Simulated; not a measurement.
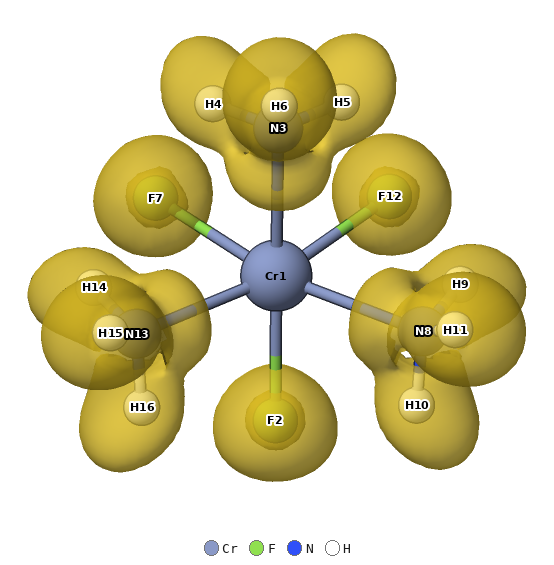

*CrF₃H₉N₃ (charge −1). Isosurface of the electron localisation function at 0.75 (yellow), seen across its widest extent. Core shells and regions of very low density are left out.*

Geometry: PBE0-D4/def2-SVPD; the highest occupied orbital lies above zero, a sign that basis and functional describe the outermost electron poorly.

Computed with RKS PBE0-D4/def2-TZVPD.

Input file:

```
crystal:
  periodic: [false, false, false]
  atoms:
    - {symbol: Cr, position_ang: [0.250841, 0.255563, 0.411891]}
    - {symbol: F, position_ang: [-0.126835, -0.124860, 2.308920]}
    - {symbol: N, position_ang: [0.391327, 0.388348, -1.761073]}
    - {symbol: H, position_ang: [1.403977, 0.247053, -1.728720]}
    - {symbol: H, position_ang: [0.208654, 1.393783, -1.757302]}
    - {symbol: H, position_ang: [-0.038121, -0.079046, -2.547908]}
    - {symbol: F, position_ang: [2.277539, 0.158253, 0.124631]}
    - {symbol: N, position_ang: [-1.847483, 0.754423, 0.521974]}
    - {symbol: H, position_ang: [-1.595120, 1.743597, 0.401196]}
    - {symbol: H, position_ang: [-1.969351, 0.533308, 1.508874]}
    - {symbol: H, position_ang: [-2.651084, 0.480005, -0.028694]}
    - {symbol: F, position_ang: [0.141229, 2.279503, 0.129189]}
    - {symbol: N, position_ang: [0.764554, -1.839893, 0.524515]}
    - {symbol: H, position_ang: [1.752724, -1.584011, 0.404230]}
    - {symbol: H, position_ang: [0.494549, -2.646926, -0.023318]}
    - {symbol: H, position_ang: [0.542621, -1.959088, 1.511624]}
basis:
  gaussian: {orbitals: def2-TZVPD, initial_orbitals: start.molden}
total_charge: -1
hamiltonian: {xc: pbe0, dispersion: d4}
scf: {omitted_lower_state_checks: [starts]}
output: {orbitals: {seedname: orbitals}}
```

Command:

```sh
dft run in.yaml --threads 4 --pin off --events-out ev --progress --plain --max-ram 8704MiB
```

> Identify the bonds, lone pairs and shells in this picture.

The surface consists of three regions wrapped around F (the valence shell of each) and three joined regions spread over several atoms (H, N), in which their bonds and any lone pairs are merged.

Values along some short contacts:
Cr–F (1.97 Å): the ELF peaks at about 0.85 in the valence shell of F, 0.6 Å from its nucleus, and is about 0.10 at the midpoint. Cr–N (2.16 Å): the ELF peaks at about 0.90 in the valence shell of N, 0.7 Å from its nucleus, and is about 0.15 at the midpoint.

Timing: the PBE0-D4/def2-TZVPD single point behind this (16 atoms in its input) took 46 s on 4 threads of Arm Neoverse V1. The host was shared, so the time is rough. The program was a development build.
